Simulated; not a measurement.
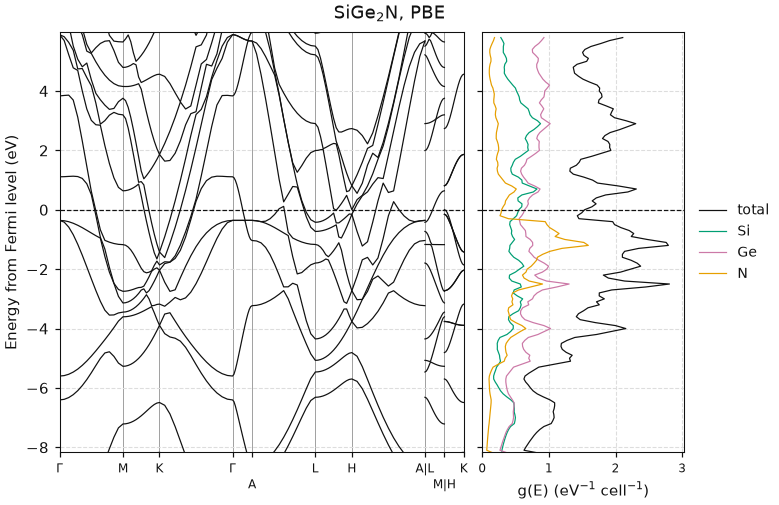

Band structure and density of states. Energies are counted from the Fermi level. The partial curves are projected on Löwdin-orthogonalised atomic shells.

Structure: SiGe2N, space group P6/mmm (No. 191), 4 atoms in the cell.

Level of theory: DFT PBE, scalar-relativistic, plane waves, PAW, no spin polarisation, 18×18×6 k mesh, Gaussian smearing of 0.1 eV.

> Does this material conduct, going by its bands?

A metal: 4 bands cross the Fermi level along this path.

> What is the density of states at the Fermi level?

The density of states at the Fermi level is about 1.6 per eV and cell (mean within 0.25 eV), or 0.39 per atom.

The structure is an invented one, so it need not be a known or stable phase. The electron count is odd and the run has no spin polarisation, so a magnetic state may lie lower.

Run time: the PBE single point behind this (4 atoms in its input) took 43 s of wall time on one thread of Intel Xeon 6975P-C (Granite Rapids), with a peak memory of 0.63 GiB. The host was shared, and the program was a development build.
